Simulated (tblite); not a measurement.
## Run report: C9H12N2Si, geometry relaxation (part 1 of 2)

System: C9H12N2Si, SMILES C#Cc1ccnc([Si](C)(C)C)n1.
Method: GFN2-xTB geometry optimisation, gas phase (tblite 0.8.0).

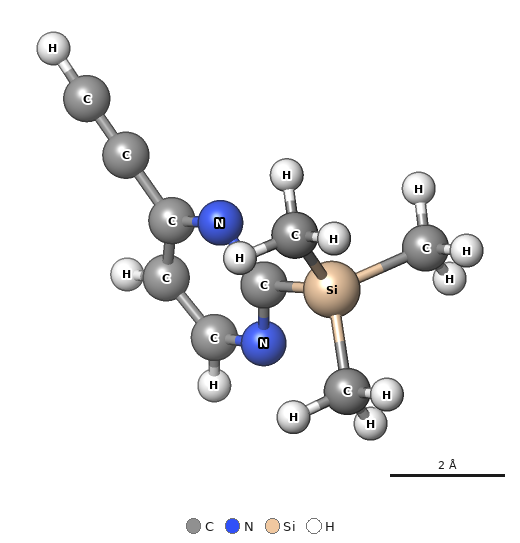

Figure 1. The structure as given in the input (ball-and-stick view, seen at a tilt). Bond lengths as drawn: C–C 1.22 to 1.41 Å, C–H 1.06 to 1.10 Å, C–N 1.34 to 1.36 Å and C–Si 1.86 to 1.89 Å.

Input:
```
{"job": {"xc": "GFN2-xTB", "basis": "xTB", "kind": "relax"}, "charge": 0, "multiplicity": 1}
C      4.446300     0.026400     1.683500
C      3.520600    -0.241500     0.943100
C      2.446800    -0.574500     0.088400
C      2.617700    -1.380800    -1.014200
C      1.490600    -1.622300    -1.747700
N      0.280100    -1.098400    -1.467700
C      0.222800    -0.305100    -0.378400
Si    -1.430100     0.430400     0.069000
C     -2.370200    -0.771000     1.176000
C     -1.214900     2.057700     0.976100
C     -2.448300     0.736100    -1.494400
N      1.256300    -0.021200     0.430200
H      5.233100     0.282000     2.350300
H      3.580000    -1.820700    -1.262100
H      1.520100    -2.244000    -2.635700
H     -2.537200    -1.722100     0.678600
H     -1.816000    -0.953800     2.099900
H     -3.353100    -0.360100     1.443400
H     -2.182900     2.500300     1.224200
H     -0.650200     1.913100     1.908800
H     -0.663400     2.778200     0.355100
H     -1.919600     1.427200    -2.160600
H     -2.620300    -0.189500    -2.018100
H     -3.419800     1.173300    -1.240100
```

The first line tells a small driver script what to run in tblite; the rest is the geometry in Å.

Hardware: 1 CPU thread, shared host.

Command:
```bash
OMP_NUM_THREADS=1 python <driver script> task.json out
```

The program's output:
```
step      E/eV     max force
  0    -893.91737    1.836
  1    -893.98610    3.822
  2    -893.99436    2.844
  3    -894.05020    0.388
  4    -894.05638    0.209
  5    -894.06064    0.198
  6    -894.07029    0.213
  7    -894.07380    0.201
  8    -894.07690    0.098
  9    -894.07811    0.081
 10    -894.07894    0.089
 11    -894.07957    0.073
 12    -894.08005    0.049
 13    -894.08038    0.044
 14    -894.08070    0.054
 15    -894.08114    0.060
 16    -894.08169    0.069
 17    -894.08223    0.067
 18    -894.08270    0.041
 19    -894.08318    0.059
 20    -894.08376    0.072
 21    -894.08438    0.066
 22    -894.08489    0.057
 23    -894.08527    0.048
 24    -894.08560    0.047
 25    -894.08592    0.045
 26    -894.08621    0.037
 27    -894.08621    0.037
 28    -894.08633    0.028
 29    -894.08643    0.139
 30    -894.08647    0.107
 31    -894.08654    0.023
 32    -894.08657    0.014
 33    -894.08664    0.038
 34    -894.08666    0.025
 35    -894.08667    0.008
 36    -894.08669    0.026
 37    -894.08671    0.034
 38    -894.08673    0.025
 39    -894.08675    0.008
 40    -894.08677    0.016
 41    -894.08679    0.032
 42    -894.08682    0.037
 43    -894.08686    0.029
 44    -894.08692    0.018
 45    -894.08699    0.032
 46    -894.08709    0.050
 47    -894.08721    0.054
 48    -894.08734    0.037
 49    -894.08744    0.017
 50    -894.08751    0.022
 51    -894.08755    0.026
 52    -894.08760    0.019
 53    -894.08766    0.021
 54    -894.08771    0.018
 55    -894.08775    0.017
 56    -894.08777    0.012
 57    -894.08779    0.009
 58    -894.08781    0.011
 59    -894.08783    0.017
 60    -894.08786    0.015
 61    -894.08789    0.015
 62    -894.08793    0.017
 63    -894.08799    0.026
 64    -894.08806    0.032
 65    -894.08815    0.028
 66    -894.08824    0.022
 67    -894.08831    0.022
 68    -894.08834    0.021
 69    -894.08838    0.016
 70    -894.08841    0.009
 71    -894.08842    0.007
 72    -894.08843    0.008
 73    -894.08844    0.007
 74    -894.08845    0.007
 75    -894.08846    0.008
 76    -894.08847    0.012
 77    -894.08848    0.012
 78    -894.08850    0.008
 79    -894.08850    0.006
 80    -894.08851    0.004
```

Trajectory as extended XYZ (Å, eV, eV/Å), 12 frames, from step=0 to step=80:
```
24
Properties=species:S:1:pos:R:3:forces:R:3 step=0 energy=-893.91737
C     4.4463    0.0264    1.6835   -0.8410  -0.2010  -0.6060
C     3.5206   -0.2415    0.9431    1.4540   0.2950   1.0810
C     2.4468   -0.5745    0.0884   -0.7710   1.1350   1.1780
C     2.6177   -1.3808   -1.0142    0.5400  -0.4180  -0.1740
C     1.4906   -1.6223   -1.7477   -1.6410   0.1320  -0.6150
N     0.2801   -1.0984   -1.4677    1.3480   0.1660   0.7330
C     0.2228   -0.3051   -0.3784    1.1320  -0.5370  -0.2420
Si   -1.4301    0.4304    0.0690   -0.6950   0.1760  -0.0770
C    -2.3702   -0.7710    1.1760   -0.3660  -0.1800   0.4620
C    -1.2149    2.0577    0.9761    0.4010   0.6670   0.3960
C    -2.4483    0.7361   -1.4944   -0.0700   0.4500  -0.1280
N     1.2563   -0.0212    0.4302    0.1310  -0.8840  -1.2620
H     5.2331    0.2820    2.3503   -0.3420  -0.1250  -0.3340
H     3.5800   -1.8207   -1.2621   -0.2120   0.1510   0.0540
H     1.5201   -2.2440   -2.6357   -0.0310  -0.0430   0.0060
H    -2.5372   -1.7221    0.6786    0.0130  -0.0170   0.0850
H    -1.8160   -0.9538    2.0999   -0.1960  -0.0510  -0.1520
H    -3.3531   -0.3601    1.4434    0.3660  -0.1750  -0.0460
H    -2.1829    2.5003    1.2242    0.2610  -0.0720  -0.0180
H    -0.6502    1.9131    1.9088   -0.2280   0.1750  -0.3790
H    -0.6634    2.7782    0.3551   -0.1990  -0.1980   0.3360
H    -1.9196    1.4272   -2.1606   -0.2810  -0.2270   0.0880
H    -2.6203   -0.1895   -2.0181   -0.0540  -0.1210  -0.2340
H    -3.4198    1.1733   -1.2401    0.2850  -0.0980  -0.1510
24
Properties=species:S:1:pos:R:3:forces:R:3 step=7 energy=-894.07380
C     4.4460    0.0337    1.6950    0.0050   0.0030   0.0100
C     3.5373   -0.2421    0.9622   -0.0220  -0.0060  -0.0390
C     2.4522   -0.5561    0.1054   -0.0770  -0.0730  -0.0500
C     2.6163   -1.3889   -1.0048   -0.0250   0.0360  -0.0750
C     1.4842   -1.6226   -1.7677   -0.0270  -0.0200   0.0580
N     0.3102   -1.0988   -1.4620   -0.0860   0.0190  -0.0010
C     0.2416   -0.3210   -0.3839   -0.0680   0.0540  -0.0260
Si   -1.4504    0.4356    0.0705    0.0760  -0.0400  -0.0370
C    -2.3819   -0.7869    1.1918    0.0020  -0.0070   0.0130
C    -1.2018    2.0794    0.9875    0.0100   0.0190   0.0150
C    -2.4547    0.7381   -1.5122   -0.0060   0.0040  -0.0290
N     1.2656   -0.0341    0.4039   -0.0490   0.0590   0.0700
H     5.2357    0.2759    2.3386    0.0840   0.0110   0.0470
H     3.5707   -1.8088   -1.2579    0.1820  -0.0830  -0.0180
H     1.5045   -2.2562   -2.6493    0.0470   0.0420   0.0490
H    -2.5411   -1.7380    0.6937   -0.0160  -0.0140   0.0300
H    -1.8341   -0.9730    2.1096   -0.0060  -0.0400   0.0250
H    -3.3509   -0.3779    1.4587   -0.0330  -0.0570   0.0300
H    -2.1645    2.5140    1.2361    0.0010   0.0510   0.0330
H    -0.6480    1.9401    1.9083    0.0390   0.0110   0.0320
H    -0.6601    2.7959    0.3799    0.0250   0.0380   0.0020
H    -1.9446    1.4226   -2.1810    0.0110   0.0050  -0.0530
H    -2.6279   -0.1871   -2.0503   -0.0180   0.0080  -0.0360
H    -3.4162    1.1759   -1.2646   -0.0480  -0.0210  -0.0490
24
Properties=species:S:1:pos:R:3:forces:R:3 step=14 energy=-894.08070
C     4.4447    0.0332    1.6955    0.0070  -0.0080  -0.0080
C     3.5365   -0.2439    0.9613   -0.0090   0.0010   0.0070
C     2.4496   -0.5594    0.1048   -0.0350   0.0190   0.0060
C     2.6215   -1.3862   -1.0089   -0.0270  -0.0070   0.0090
C     1.4827   -1.6223   -1.7609   -0.0060   0.0070  -0.0150
N     0.3067   -1.0974   -1.4596   -0.0020   0.0140  -0.0050
C     0.2368   -0.3125   -0.3863   -0.0050  -0.0180   0.0160
Si   -1.4585    0.4411    0.0701    0.0300  -0.0280  -0.0110
C    -2.3836   -0.7921    1.1973   -0.0070  -0.0020  -0.0030
C    -1.1965    2.0867    0.9925   -0.0010  -0.0010  -0.0010
C    -2.4582    0.7388   -1.5240   -0.0050  -0.0070   0.0010
N     1.2631   -0.0339    0.4035   -0.0220   0.0420   0.0260
H     5.2419    0.2723    2.3340    0.0210   0.0000   0.0070
H     3.5806   -1.8123   -1.2561    0.0020   0.0030  -0.0050
H     1.5098   -2.2524   -2.6427   -0.0040  -0.0100   0.0000
H    -2.5439   -1.7452    0.7025    0.0180   0.0000  -0.0170
H    -1.8372   -0.9851    2.1158    0.0150   0.0120  -0.0120
H    -3.3574   -0.3969    1.4700   -0.0070  -0.0060   0.0150
H    -2.1545    2.5294    1.2484    0.0060   0.0220   0.0230
H    -0.6375    1.9461    1.9116    0.0140  -0.0180  -0.0070
H    -0.6537    2.8056    0.3868    0.0100  -0.0060  -0.0080
H    -1.9476    1.4213   -2.1967   -0.0010  -0.0020   0.0070
H    -2.6311   -0.1852   -2.0653    0.0220  -0.0150   0.0020
H    -3.4259    1.1701   -1.2860   -0.0120   0.0080  -0.0280
24
Properties=species:S:1:pos:R:3:forces:R:3 step=21 energy=-894.08438
C     4.4512    0.0242    1.6873   -0.0070   0.0110   0.0090
C     3.5267   -0.2381    0.9678   -0.0330   0.0050  -0.0020
C     2.4340   -0.5489    0.1147    0.0320   0.0010  -0.0270
C     2.6098   -1.3778   -0.9993   -0.0300   0.0090   0.0300
C     1.4732   -1.6150   -1.7552    0.0380   0.0090   0.0120
N     0.2974   -1.0879   -1.4558   -0.0030  -0.0160   0.0040
C     0.2234   -0.3045   -0.3810    0.0180   0.0010  -0.0240
Si   -1.4751    0.4475    0.0693   -0.0080   0.0180   0.0060
C    -2.3852   -0.7953    1.1964    0.0120  -0.0060   0.0020
C    -1.1903    2.0876    0.9949    0.0150   0.0080   0.0070
C    -2.4623    0.7340   -1.5338    0.0070   0.0010  -0.0180
N     1.2479   -0.0206    0.4107    0.0010  -0.0290  -0.0080
H     5.2525    0.2618    2.3227    0.0010  -0.0170  -0.0200
H     3.5710   -1.8042   -1.2459   -0.0510   0.0300   0.0260
H     1.5094   -2.2505   -2.6346   -0.0480   0.0360   0.0280
H    -2.5299   -1.7470    0.6942   -0.0040  -0.0090   0.0030
H    -1.8220   -0.9826    2.1055    0.0090  -0.0130   0.0100
H    -3.3625   -0.4218    1.4867    0.0060   0.0060  -0.0170
H    -2.1302    2.5533    1.2760   -0.0060  -0.0230  -0.0080
H    -0.6155    1.9274    1.9008    0.0220  -0.0050   0.0090
H    -0.6423    2.7981    0.3839    0.0110   0.0070  -0.0100
H    -1.9434    1.4161   -2.1996    0.0190   0.0060  -0.0220
H    -2.6105   -0.1970   -2.0706    0.0010  -0.0070  -0.0130
H    -3.4390    1.1610   -1.3275   -0.0010  -0.0210   0.0230
24
Properties=species:S:1:pos:R:3:forces:R:3 step=29 energy=-894.08643
C     4.4504    0.0234    1.6852   -0.1110  -0.0270  -0.0800
C     3.5164   -0.2310    0.9735    0.0810   0.0240   0.0660
C     2.4238   -0.5408    0.1212   -0.0120   0.0000  -0.0200
C     2.5996   -1.3708   -0.9909   -0.0100  -0.0060   0.0010
C     1.4654   -1.6094   -1.7492    0.0050   0.0070   0.0010
N     0.2887   -1.0829   -1.4530    0.0060  -0.0070   0.0050
C     0.2144   -0.2986   -0.3798    0.0100   0.0050  -0.0010
Si   -1.4825    0.4526    0.0682    0.0070  -0.0050   0.0010
C    -2.3812   -0.7986    1.1951    0.0000  -0.0040   0.0010
C    -1.1809    2.0874    0.9966    0.0040   0.0030   0.0010
C    -2.4597    0.7302   -1.5426    0.0020  -0.0030  -0.0050
N     1.2366   -0.0144    0.4143    0.0040  -0.0020   0.0090
H     5.2608    0.2504    2.3115    0.0170   0.0010   0.0080
H     3.5614   -1.7952   -1.2338   -0.0190   0.0070   0.0060
H     1.4960   -2.2436   -2.6288   -0.0010   0.0120   0.0160
H    -2.5226   -1.7502    0.6915    0.0010  -0.0050  -0.0030
H    -1.8130   -0.9857    2.1014    0.0010  -0.0040   0.0030
H    -3.3600   -0.4324    1.4892    0.0000   0.0080  -0.0050
H    -2.1157    2.5564    1.2881   -0.0050  -0.0080   0.0010
H    -0.5972    1.9185    1.8955    0.0110   0.0010   0.0020
H    -0.6340    2.7960    0.3822    0.0030   0.0070  -0.0040
H    -1.9394    1.4133   -2.2071    0.0010   0.0050  -0.0060
H    -2.5975   -0.2035   -2.0778    0.0060  -0.0060  -0.0070
H    -3.4414    1.1485   -1.3428   -0.0010  -0.0040   0.0090
```

Timing: the GFN2-xTB geometry optimisation behind this (24 atoms in its input) took 0.91 s (wall time) on one thread of Arm Neoverse V1. The machine was shared with other jobs, which can slow a run.
